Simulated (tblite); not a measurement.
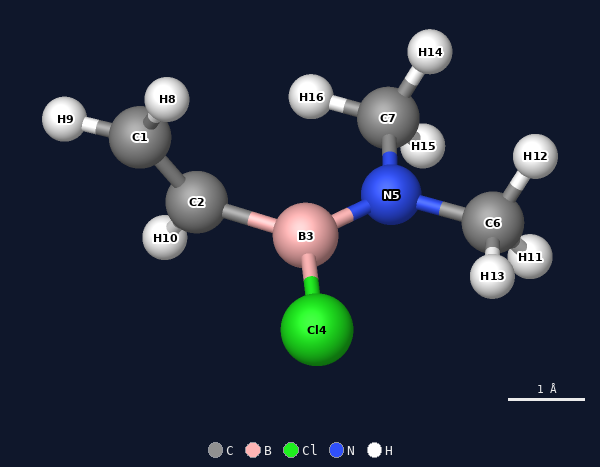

The structure as given in the input (ball-and-stick view, seen at a tilt; atoms are numbered from 1 in the order of the input). Bond lengths as drawn: B–C 1.57 Å, B–Cl 1.75 Å, B–N 1.38 Å, C–C 1.32 Å, C–H 1.08 to 1.09 Å and C–N 1.45 Å.

C$_{4}$H$_{9}$BClN: saddle-point search

System: C$_{4}$H$_{9}$BClN, SMILES C=CB(Cl)N(C)C.
Method: GFN2-xTB saddle search (eigenvector following) and harmonic vibrations, gas phase (tblite 0.8.0).

Input file:
```
{"job": {"xc": "GFN2-xTB", "basis": "xTB", "kind": "saddle"}, "charge": 0, "multiplicity": 1}
C      2.708577     0.228955    -0.402110
C      1.652972    -0.523992    -0.670278
B      0.196729     0.007150    -0.937068
Cl    -0.180662     0.575954    -2.549593
N     -0.786883     0.023211     0.037122
C     -2.141756     0.495892    -0.153282
C     -0.566145    -0.453470     1.386206
H      2.628708     1.300253    -0.308701
H      3.697047    -0.181278    -0.266265
H      1.806597    -1.596835    -0.751170
H     -2.850764    -0.326819    -0.028745
H     -2.374034     1.268880     0.583693
H     -2.251010     0.909688    -1.151767
H     -0.783974     0.338876     2.107585
H     -1.223588    -1.301361     1.598232
H      0.468186    -0.765104     1.506141
```

The first line tells a small driver script what to run in tblite; the rest is the geometry in Å.

Command:
```bash
OMP_NUM_THREADS=1 python <driver script> task.json out
```

The program's output:
```
step      E/eV     max force
  0    -595.56848   0.0369
  1    -595.56965   0.1109
  2    -595.56957   0.0421
  3    -595.57015   0.0170
  4    -595.57024   0.0256
  5    -595.57027   0.0020
lowest wavenumbers (cm-1): -61.2 95.5 149.0 161.3 180.1 195.2
```

Trajectory as extended XYZ (Å, eV, eV/Å), 6 frames, from step=0 to step=5:
```
16
Properties=species:S:1:pos:R:3:forces:R:3 step=0 energy=-595.56848
C     2.7086    0.2290   -0.4021    0.0280   0.0150  -0.0040
C     1.6530   -0.5240   -0.6703   -0.0250  -0.0220  -0.0160
B     0.1967    0.0071   -0.9371    0.0100   0.0000   0.0070
Cl   -0.1807    0.5760   -2.5496    0.0120   0.0060   0.0160
N    -0.7869    0.0232    0.0371    0.0060   0.0080   0.0070
C    -2.1418    0.4959   -0.1533   -0.0030  -0.0070   0.0000
C    -0.5661   -0.4535    1.3862   -0.0020  -0.0030   0.0000
H     2.6287    1.3003   -0.3087    0.0030   0.0020  -0.0130
H     3.6970   -0.1813   -0.2663    0.0020  -0.0060   0.0230
H     1.8066   -1.5968   -0.7512    0.0010   0.0090  -0.0100
H    -2.8508   -0.3268   -0.0287   -0.0150  -0.0090   0.0110
H    -2.3740    1.2689    0.5837   -0.0080   0.0110  -0.0070
H    -2.2510    0.9097   -1.1518   -0.0100  -0.0020  -0.0040
H    -0.7840    0.3389    2.1076    0.0060  -0.0010  -0.0050
H    -1.2236   -1.3014    1.5982   -0.0020  -0.0010   0.0090
H     0.4682   -0.7651    1.5061   -0.0040   0.0010  -0.0130
16
Properties=species:S:1:pos:R:3:forces:R:3 step=1 energy=-595.56965
C     2.7047    0.2190   -0.3704   -0.0450  -0.0150  -0.0130
C     1.6502   -0.5176   -0.6908    0.0490   0.0100   0.0110
B     0.1947    0.0209   -0.9473    0.0020  -0.0010   0.0000
Cl   -0.1836    0.6092   -2.5520    0.0000  -0.0010   0.0060
N    -0.7885    0.0223    0.0280   -0.0090   0.0000   0.0020
C    -2.1491    0.4825   -0.1540   -0.0610   0.0150  -0.0220
C    -0.5541   -0.4442    1.3784    0.0000  -0.0010   0.0040
H     2.6283    1.2864   -0.2288   -0.0040  -0.0390  -0.0080
H     3.6888   -0.2026   -0.2353   -0.0030   0.0020   0.0010
H     1.8036   -1.5864   -0.8245    0.0010   0.0440   0.0060
H    -2.8530   -0.3322    0.0555    0.0600   0.0860  -0.0220
H    -2.3605    1.3108    0.5322    0.0020  -0.0680  -0.0620
H    -2.2912    0.8224   -1.1796    0.0060  -0.0320   0.1060
H    -0.7483    0.3589    2.0950    0.0020  -0.0070  -0.0070
H    -1.2201   -1.2804    1.6105    0.0070   0.0070   0.0000
H     0.4779   -0.7691    1.4832   -0.0070   0.0010  -0.0010
16
Properties=species:S:1:pos:R:3:forces:R:3 step=2 energy=-595.56957
C     2.7071    0.2207   -0.3860    0.0130   0.0040   0.0010
C     1.6506   -0.5210   -0.6814   -0.0120  -0.0050  -0.0050
B     0.1953    0.0158   -0.9424    0.0020   0.0010   0.0020
Cl   -0.1831    0.5945   -2.5504    0.0040   0.0040   0.0030
N    -0.7878    0.0251    0.0329    0.0030   0.0020   0.0020
C    -2.1477    0.4853   -0.1547    0.0220  -0.0070   0.0070
C    -0.5573   -0.4431    1.3833   -0.0020  -0.0010   0.0010
H     2.6314    1.2899   -0.2702    0.0020   0.0080  -0.0020
H     3.6917   -0.1979   -0.2467    0.0000  -0.0020   0.0040
H     1.8019   -1.5915   -0.7888   -0.0010  -0.0050  -0.0020
H    -2.8491   -0.3392   -0.0085   -0.0240  -0.0320   0.0130
H    -2.3811    1.2703    0.5680   -0.0030   0.0280   0.0190
H    -2.2692    0.8794   -1.1587   -0.0040   0.0070  -0.0380
H    -0.7570    0.3581    2.1002    0.0020  -0.0020  -0.0020
H    -1.2209   -1.2818    1.6114    0.0000   0.0010   0.0010
H     0.4753   -0.7644    1.4921   -0.0030  -0.0010  -0.0030
16
Properties=species:S:1:pos:R:3:forces:R:3 step=3 energy=-595.57015
C     2.7062    0.2176   -0.3754   -0.0050   0.0000  -0.0020
C     1.6500   -0.5182   -0.6882    0.0060  -0.0010   0.0000
B     0.1949    0.0210   -0.9453    0.0010   0.0000   0.0010
Cl   -0.1837    0.6067   -2.5507    0.0010   0.0010   0.0020
N    -0.7883    0.0245    0.0300    0.0000   0.0000   0.0000
C    -2.1497    0.4811   -0.1548   -0.0090   0.0020  -0.0050
C    -0.5542   -0.4409    1.3807    0.0000  -0.0010   0.0000
H     2.6315    1.2852   -0.2410    0.0000  -0.0070  -0.0020
H     3.6896   -0.2048   -0.2393    0.0000   0.0000   0.0010
H     1.8014   -1.5870   -0.8148    0.0000   0.0090   0.0010
H    -2.8500   -0.3395    0.0267    0.0070   0.0120   0.0010
H    -2.3737    1.2897    0.5468    0.0000  -0.0060  -0.0100
H    -2.2836    0.8440   -1.1706    0.0000  -0.0080   0.0150
H    -0.7475    0.3630    2.0962    0.0000  -0.0010  -0.0010
H    -1.2204   -1.2762    1.6140    0.0000   0.0000   0.0000
H     0.4774   -0.7663    1.4858   -0.0010  -0.0010  -0.0010
16
Properties=species:S:1:pos:R:3:forces:R:3 step=4 energy=-595.57024
C     2.7039    0.2178   -0.3692   -0.0030   0.0000  -0.0010
C     1.6502   -0.5172   -0.6919    0.0020   0.0000   0.0000
B     0.1945    0.0212   -0.9473    0.0000   0.0000   0.0000
Cl   -0.1846    0.6102   -2.5513    0.0000   0.0000   0.0000
N    -0.7885    0.0221    0.0281   -0.0010   0.0000   0.0010
C    -2.1495    0.4811   -0.1545   -0.0160   0.0060  -0.0020
C    -0.5530   -0.4428    1.3788    0.0010   0.0000   0.0000
H     2.6265    1.2837   -0.2249    0.0000  -0.0030  -0.0010
H     3.6879   -0.2037   -0.2345    0.0010   0.0000   0.0000
H     1.8045   -1.5842   -0.8290    0.0000   0.0030   0.0010
H    -2.8518   -0.3321    0.0523    0.0150   0.0200  -0.0050
H    -2.3637    1.3069    0.5307    0.0020  -0.0190  -0.0170
H    -2.2906    0.8216   -1.1773   -0.0010  -0.0070   0.0230
H    -0.7427    0.3623    2.0940    0.0000  -0.0010   0.0000
H    -1.2210   -1.2760    1.6141    0.0000   0.0000   0.0000
H     0.4779   -0.7709    1.4820   -0.0010   0.0000   0.0000
16
Properties=species:S:1:pos:R:3:forces:R:3 step=5 energy=-595.57027
C     2.7045    0.2178   -0.3706    0.0020   0.0000   0.0000
C     1.6503   -0.5171   -0.6911   -0.0020   0.0000   0.0000
B     0.1947    0.0214   -0.9467    0.0000   0.0000   0.0000
Cl   -0.1841    0.6106   -2.5507    0.0000   0.0000   0.0000
N    -0.7886    0.0224    0.0286    0.0000   0.0000   0.0000
C    -2.1496    0.4811   -0.1547    0.0000   0.0010   0.0000
C    -0.5535   -0.4428    1.3792    0.0000   0.0000   0.0000
H     2.6277    1.2839   -0.2282    0.0000   0.0010   0.0000
H     3.6885   -0.2039   -0.2357    0.0000   0.0000   0.0000
H     1.8040   -1.5843   -0.8262    0.0000  -0.0010   0.0000
H    -2.8513   -0.3324    0.0491    0.0000   0.0000   0.0000
H    -2.3652    1.3046    0.5316    0.0000   0.0000  -0.0010
H    -2.2900    0.8239   -1.1761    0.0000  -0.0010   0.0000
H    -0.7436    0.3619    2.0946    0.0000   0.0000   0.0000
H    -1.2214   -1.2763    1.6140    0.0000   0.0000   0.0000
H     0.4775   -0.7708    1.4827    0.0000   0.0000   0.0000
```

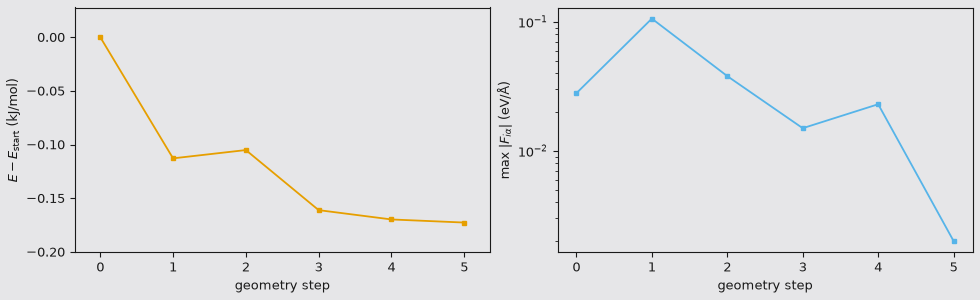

Progress of the saddle-point search, step by step (steps are counted from 0).

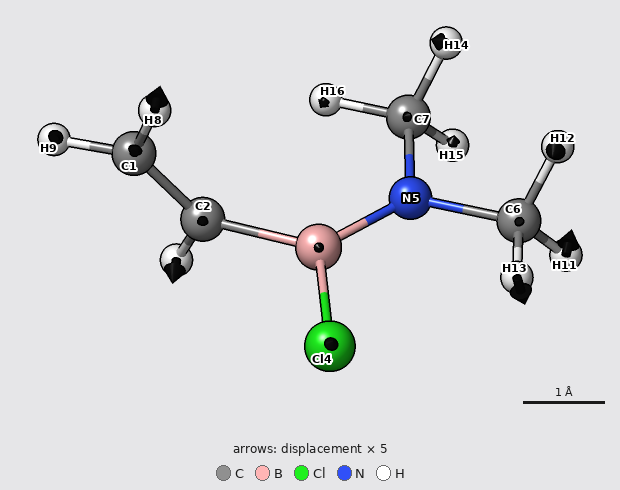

The starting structure with the displacements as black arrows, magnified 5 times (ball-and-stick view, seen at a tilt). The two geometries are laid on each other by the best rigid fit. H13 moves most after the best rigid fit: 0.097 Å. Largest moves by element: H 0.097 Å, Cl 0.035 Å, C 0.034 Å, B 0.017 Å, N 0.009 Å. After 5 geometry steps the energy has fallen by 0.17 kJ/mol. The largest force component goes from 0.028 to 0.002 eV/Å. (Atoms are counted from 1 in the order of the input.)

Results in brief:

```tsv
quantity	value
outcome	converged
total energy	−595.5703 eV
point group	C1
hardware	1 CPU thread, shared host
wall time	1.8 s
peak memory	0.19 GiB
```

Hardware: one thread of Arm Neoverse V2. The machine was shared with other jobs.
